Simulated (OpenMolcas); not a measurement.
# Single-point calculation of BH₂F (charge +1)

System: BH₂F, charge +1, multiplicity 2.
Method: CASSCF/STO-3G (OpenMolcas 26.06).

The geometry is that of the parent species in another charge or spin state. The geometry comes from this level: PBE0-D4/def2-TZVP.

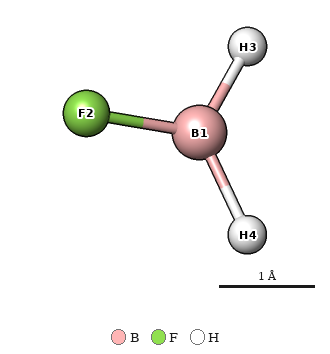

Fig. 1: The structure as given in the input (ball-and-stick view, seen at a tilt; atoms are numbered from 1 in the order of the input).

Input
```
&GATEWAY
BasLib
$CurrDir
Coord
input.xyz
Basis
STO-3G
Group
NoSym
&SEWARD
&RASSCF
FileOrb
$CurrDir/step1.RasOrb
Spin
2
Nactel
3 0 0
Inactive
6
Ras2
3
OrbListing
Nothing
```

File input.xyz
```
4

B     -0.027300    -0.004000    -0.030800
F      1.061200    -0.296700     0.649900
H     -1.012500    -0.649100     0.186200
H      0.034200     0.889600    -0.825600
```

Hardware: 1 thread of Arm Neoverse V1, 24 GiB of memory available, shared host.

Launched with:
```bash
export MOLCAS_MEM=1860
pymolcas step2.inp > step2.log
```

Log
```
--- Start Module: gateway ---

                                              &GATEWAY

                       available to each process: 1.9 GB of memory, 1 thread

 Basis Set     1 Label: B.STO-3G
 Basis set is read from library:.
 basistype.tbl is not found

 Basis Set     2 Label: F.STO-3G
 Basis set is read from library:.
 basistype.tbl is not found

 Basis Set     3 Label: H.STO-3G
 Basis set is read from library:.
 basistype.tbl is not found

++    Symmetry information:
      ---------------------

                    Character Table for C1

                             E
                    a        1  x, y, xy, Rz, z, xz, Ry, yz, Rx, I
--

++    Basis set information:
      ----------------------

      Basis set label: B.STO-3G.........

      Electronic valence basis set:
      ------------------
      Associated Effective Charge   5.000000 au
      Associated Actual Charge      5.000000 au
      Nuclear Model: Point charge

      Shell  nPrim  nBasis  Cartesian Spherical Contaminant
         s       6       2        X
         p       3       1        X

      Basis set label: F.STO-3G.........

      Electronic valence basis set:
      ------------------
      Associated Effective Charge   9.000000 au
      Associated Actual Charge      9.000000 au
      Nuclear Model: Point charge

      Shell  nPrim  nBasis  Cartesian Spherical Contaminant
         s       6       2        X
         p       3       1        X

      Basis set label: H.STO-3G.........

      Electronic valence basis set:
      ------------------
      Associated Effective Charge   1.000000 au
      Associated Actual Charge      1.000000 au
      Nuclear Model: Point charge

      Shell  nPrim  nBasis  Cartesian Spherical Contaminant
         s       3       1        X
--

++    Molecular structure info:
      -------------------------

                    ************************************************
                    **** Cartesian Coordinates / bohr, angstrom ****
                    ************************************************

     Center  Label                x              y              z                     x              y              z
        1      B1              -0.051590      -0.007559      -0.058204             -0.027300      -0.004000      -0.030800
        2      F2               2.005377      -0.560682       1.228133              1.061200      -0.296700       0.649900
        3      H3              -1.913348      -1.226621       0.351867             -1.012500      -0.649100       0.186200
        4      H4               0.064629       1.681100      -1.560158              0.034200       0.889600      -0.825600

                    ***************************************
                    *    InterNuclear Distances / bohr    *
                    ***************************************

               1 B1            2 F2            3 H3            4 H4
    1 B1       0.000000
    2 F2       2.488317        0.000000
    3 H3       2.262833        4.070347        0.000000
    4 H4       2.262950        4.070216        4.002883        0.000000

                    *******************************************
                    *    InterNuclear Distances / angstrom    *
                    *******************************************

               1 B1            2 F2            3 H3            4 H4
    1 B1       0.000000
    2 F2       1.316760        0.000000
    3 H3       1.197440        2.153935        0.000000
    4 H4       1.197502        2.153866        2.118235        0.000000

                    **************************************
                    *    Valence Bond Angles / degree    *
                    **************************************
                          Atom centers                 Phi
                      2 F2       1 B1       3 H3       117.82
                      2 F2       1 B1       4 H4       117.81
                      3 H3       1 B1       4 H4       124.37
--

            Nuclear Potential Energy             27.17575846 au

--- Stop Module: gateway /rc=_RC_ALL_IS_WELL_ ---

--- Start Module: seward ---

                                              &SEWARD

                       available to each process: 1.9 GB of memory, 1 thread

               SEWARD will generate:
                  Multipole Moment integrals up to order  2
                  Kinetic Energy integrals
                  Nuclear Attraction integrals (point charge)
                  One-Electron Hamiltonian integrals
                  Velocity integrals
                  Orbital angular momentum around (  1.1138  -0.3209   0.6706 )
                  Velocity quadrupole around (  1.1138  -0.3209   0.6706 )
                  Two-Electron Repulsion integrals

                   Integrals are discarded if absolute value <: 1.00E-14
                   Integral cutoff threshold is set to       <: 1.00E-16

            Nuclear Potential Energy             27.17575846 au

      Basis set specifications :
      Symmetry species         a
      Basis functions           12

--- Stop Module: seward /rc=_RC_ALL_IS_WELL_ ---

--- Start Module: rasscf ---

                                              &RASSCF

                       available to each process: 1.9 GB of memory, 1 thread

      Header of the ONEINT file:
      --------------------------

      OrdInt status: non-squared

      Cartesian coordinates in angstrom:
      -----------------------------------------------------
      No.  Label        X            Y            Z
      -----------------------------------------------------
       1   B1        -0.02730000  -0.00400000  -0.03080000
       2   F2         1.06120000  -0.29670000   0.64990000
       3   H3        -1.01250000  -0.64910000   0.18620000
       4   H4         0.03420000   0.88960000  -0.82560000
      -----------------------------------------------------
      Nuclear repulsion energy =   27.17575846

++    Wave function specifications:
      -----------------------------

      Number of closed shell electrons          12
      Number of electrons in active shells       3
      Max number of holes in RAS1 space          0
      Max nr of electrons in RAS3 space          0
      Number of inactive orbitals                6
      Number of active orbitals                  3
      Number of secondary orbitals               3
      Spin quantum number                      0.5
      State symmetry                             1
--

++    Orbital specifications:
      -----------------------

      Symmetry species                           1
                                                 a
      Frozen orbitals                            0
      Inactive orbitals                          6
      Active orbitals                            3
      RAS1 orbitals                              0
      RAS2 orbitals                              3
      RAS3 orbitals                              0
      Secondary orbitals                         3
      Deleted orbitals                           0
      Number of basis functions                 12
--

++    CI expansion specifications:
      ----------------------------

      Number of CSFs                             8
      Number of determinants                     9
      Number of root(s) required                 1
      Root chosen for geometry opt.              1
      CI root used                               1

      highest root included in the CI            1
      max. size of the explicit Hamiltonian      8
--

++    Optimization specifications:
      ----------------------------

      RASSCF algorithm: Conventional
      Maximum number of macro iterations       200
      Maximum number of SX iterations          100
      Threshold for RASSCF energy            1.000E-08
      Threshold for max MO rotation          1.000E-01
      Threshold for max BLB element          1.000E-04
      Level shift parameter                  5.000E-01
      Make Quasi-Newton update
--

      The MO-coefficients are taken from the file:
      step1.RasOrb
      Title: RASSCF canonical orbitals for CASPT2

      Total molecular charge    1.00

      ************************************************************************************************************************
      *                                            Wave function control section                                             *
      ************************************************************************************************************************

                                         RASSCF iterations: Energy and convergence statistics
                                         ----------------------------------------------------

          iter iter root      energy       change     param      element    value   shift minimum  type update hh:mm:ss
 Nr of preliminary CI iterations:   1
        1   1    4    1  -123.23453537    0.00E+00  -5.50E-04    7  12 1 -6.57E-04*  0.27   0.00    SX    NO    0:00:00
        2   1    4    1  -123.23453569   -3.27E-07*  3.49E-03    7  12 1 -2.25E-04*  0.27   0.00    SX    NO    0:00:00
        3   1    4    1  -123.23453606   -3.71E-07*  2.20E-02    5   9 1  8.10E-05   0.27   0.00    SX    NO    0:00:00
        4   1    5    1  -123.23454859   -1.25E-05*  1.34E-01*   9  12 1  3.68E-04*  0.27   0.00    SX    NO    0:00:00
        5   1    7    1  -123.23498909   -4.41E-04*  1.37E-01*   9  12 1  2.08E-03*  0.27   2.50    LS   YES    0:00:00
        6   1    7    1  -123.23592980   -9.41E-04*  1.38E-01*   9  12 1  3.20E-03*  0.27   2.50    LS   YES    0:00:00
        7   1    7    1  -123.23707936   -1.15E-03* -3.25E-01*   5   8 1 -3.99E-03*  0.27   2.50    QN   YES    0:00:00
        8   1    7    1  -123.23832498   -1.25E-03* -5.82E-02    7  12 1  7.11E-03*  0.27   0.84    QN   YES    0:00:00
        9   1    7    1  -123.23832972   -4.75E-06*  1.04E-01*   7  12 1  7.61E-03*  0.27   0.54    SX   YES    0:00:00
       10   1    7    1  -123.23921761   -8.88E-04*  1.08E-01*   7  12 1  4.69E-03*  0.27   2.50    LS   YES    0:00:00
       11   1    8    1  -123.24022739   -1.01E-03*  3.84E-01*   5   8 1 -3.99E-03*  0.27   2.50    QN   YES    0:00:00
       12   1    8    1  -123.24074456   -5.17E-04*  2.04E-01*   5   9 1  2.23E-02*  0.27   0.65    QN   YES    0:00:00
       13   1    8    1  -123.23949473    1.25E-03*  1.42E-01*   5   9 1  2.50E-02*  0.27  -0.50    LS   YES    0:00:00
       14   1    8    1  -123.24043249   -9.38E-04* -2.51E-01*   5   9 1  2.35E-02*  0.27   2.50    QN   YES    0:00:00
       15   1    7    1  -123.24180683   -1.37E-03* -1.92E-01*   5   9 1  1.55E-02*  0.26   1.76    QN   YES    0:00:00
       16   1    7    1  -123.24279602   -9.89E-04* -1.22E-01*   5   9 1  5.37E-03*  0.26   1.84    LS   YES    0:00:00
       17   1    6    1  -123.24306251   -2.66E-04*  5.62E-02    5  12 1  3.67E-03*  0.26   1.38    QN   YES    0:00:00
       18   1    6    1  -123.24317046   -1.08E-04*  1.50E-02    5  12 1  2.48E-03*  0.26   1.29    QN   YES    0:00:00
       19   1    6    1  -123.24319419   -2.37E-05*  4.63E-02    5  12 1  1.09E-03*  0.26   1.72    QN   YES    0:00:00
       20   1    7    1  -123.24327713   -8.29E-05*  2.54E-01*   5  12 1 -3.17E-03*  0.26   2.21    QN   YES    0:00:00
       21   1   11    1  -123.24332692   -4.98E-05*  1.40E-01*   5  12 1 -2.89E-02*  0.26   0.63    QN   YES    0:00:00
       22   1    7    1  -123.24334367   -1.67E-05*  7.41E-02    5  12 1 -1.28E-02*  0.26   0.46    SX   YES    0:00:00
       23   1    7    1  -123.24439904   -1.06E-03* -2.66E-01*   5  12 1 -8.44E-03*  0.27   2.50    QN   YES    0:00:00
       24   1    9    1  -123.24759230   -3.19E-03*  9.80E-02    5   9 1 -1.49E-02*  0.28   1.10    QN   YES    0:00:00
       25   1    9    1  -123.24802992   -4.38E-04* -3.91E-02    5   9 1 -1.69E-02*  0.28   1.09    QN   YES    0:00:00
       26   1    6    1  -123.24872461   -6.95E-04* -4.85E-02    5   9 1 -1.12E-02*  0.27   2.43    LS   YES    0:00:00
       27   1    6    1  -123.24922797   -5.03E-04*  6.94E-02    5   9 1 -3.96E-03*  0.27   1.53    QN   YES    0:00:00
       28   1    6    1  -123.24961134   -3.83E-04* -4.88E-02    7  10 1 -4.23E-03*  0.27   1.48    QN   YES    0:00:00
       29   1    5    1  -123.24977800   -1.67E-04*  2.34E-02    5   8 1 -2.54E-03*  0.27   1.15    QN   YES    0:00:00
       30   1    5    1  -123.24981935   -4.14E-05*  8.23E-03    5   8 1 -2.16E-03*  0.27   1.46    QN   YES    0:00:00
       31   1    5    1  -123.24984877   -2.94E-05*  1.33E-02    5   8 1 -1.62E-03*  0.27   1.74    QN   YES    0:00:00
       32   1    5    1  -123.24987907   -3.03E-05*  1.18E-02    6  10 1  1.60E-03*  0.27   1.68    QN   YES    0:00:00
       33   1    5    1  -123.24989828   -1.92E-05* -6.26E-03    6  10 1  1.14E-03*  0.27   1.49    QN   YES    0:00:00
       34   1    5    1  -123.24990440   -6.12E-06* -2.11E-03    7  12 1  4.24E-04*  0.27   1.30    QN   YES    0:00:00
       35   1    5    1  -123.24990557   -1.17E-06* -4.73E-04    7  12 1  2.83E-04*  0.27   1.25    QN   YES    0:00:00
       36   1    4    1  -123.24990582   -2.47E-07* -1.70E-04    7  12 1  1.24E-04*  0.27   1.22    QN   YES    0:00:00
       37   1    4    1  -123.24990587   -5.29E-08* -1.10E-04    7  11 1  5.17E-05   0.27   1.20    QN   YES    0:00:00
       38   1    4    1  -123.24990588   -6.99E-09  -3.59E-05    7  11 1  1.42E-05   0.27   1.14    QN   YES    0:00:00
      Convergence after 38 iterations
       39   1    4    1  -123.24990588   -6.32E-10  -3.59E-05    7  12 1 -5.05E-06   0.27   1.14    QN   YES    0:00:00

      ************************************************************************************************************************
                                                      Wave function printout:
                       occupation of active orbitals, and spin coupling of open shells (u,d: Spin up or down)
      ************************************************************************************************************************

      Note: transformation to natural orbitals
      has been made, which may change the order of the CSFs.

      printout of CI-coefficients larger than  0.05 for root  1
      energy=    -123.249906
      conf/sym  111     Coeff  Weight
             1  2u0  -0.99416 0.98836
             8  0u2  -0.08239 0.00679

      Natural orbitals and occupation numbers for root  1
      sym 1:   1.980950   0.999683   0.019367

      ************************************************************************************************************************
      *                                                    Final results                                                     *
      ************************************************************************************************************************

++    Final optimization conditions:
      ------------------------------

      Average CI energy                            -123.24990588
      RASSCF energy for state  1                   -123.24990588
      Super-CI energy                                -0.00000000
      RASSCF energy change                           -0.00000000
      Max change in MO coefficients              -3.066E-05
      Max non-diagonal density matrix element    -3.588E-05
      Maximum BLB matrix element                 -5.050E-06
      (orbital pair   7,  12 in symmetry   1)
      Norm of electronic gradient            1.309E-05
--

      Final state energy(ies):
      ------------------------

::    RASSCF root number  1 Total energy:   -123.24990588
      Von Neumann Entropy (Root   1) =  0.57853

      Mulliken population analysis for root number:  1
      -----------------------------------------------

++    Molecular charges:
      ------------------

      Mulliken charges per centre
      ---------------------------

                B1      F2      H3      H4
      Total    4.5515  8.7043  0.8666  0.8776

      N-E      0.4485  0.2957  0.1334  0.1224

      Total electronic charge=   15.000000

      Total            charge=    1.000000
--

      Expectation values of various properties for root number:  1
      -----------------------------------------------------------

++    Molecular properties:
      ---------------------

      Charge (e):
                      =    1.0000
      Dipole Moment (debye):
      Origin of the operator (angstrom)=    0.5894   -0.1698    0.3549
                   X= -1.1218E+00               Y=  2.7463E-01               Z= -6.7673E-01           Total=  1.3386E+00
      Center of Charge (angstrom)
                     X=    0.35584566               Y=   -0.11265218               Z=    0.21396228
      Quadrupole Moment (debye*angstrom):
      Origin of the operator (angstrom)=    0.5894   -0.1698    0.3549
                  XX= -7.6530E+00              XY= -5.0678E-02              XZ=  4.3962E-01              YY= -8.3904E+00
                  YZ= -2.9361E-01              ZZ= -8.2547E+00
      In traceless form (debye*angstrom)
                  XX=  6.6955E-01              XY= -7.6018E-02              XZ=  6.5943E-01              YY= -4.3656E-01
                  YZ= -4.4042E-01              ZZ= -2.3299E-01
--

      Mulliken spin population analysis for root number:  1
      ---------------------------------------------------

++    Molecular charges:
      ------------------

      Mulliken spin population per centre
      ---------------------------

                B1      F2      H3      H4
      Total   -0.0191  0.8312  0.0563  0.1316

      Total electronic spin=    1.000000
--

      Average orbitals are written to the RASORB file
      Natural orbitals for root   1 are written to the RASORB.1 file
      Spin density orbitals for root   1 are written to the SPDORB.1 file

--- Stop Module: rasscf /rc=_RC_ALL_IS_WELL_ ---
--- Module rasscf spent 1 second ---

.##################.
.# Happy landing! #.
.##################.

    Timing: Wall=2.03 User=1.57 System=0.44
```

Summary

| quantity | value |
| --- | --- |
| outcome | converged |
| total energy | −123.249906 hartree |
| CASSCF energy | −123.249906 hartree |
| basis functions | 12 |
| wall time | 2.3 s |
| peak memory | 0.37 GiB |

Also noted for this run: an active orbital turned away from the chosen space.
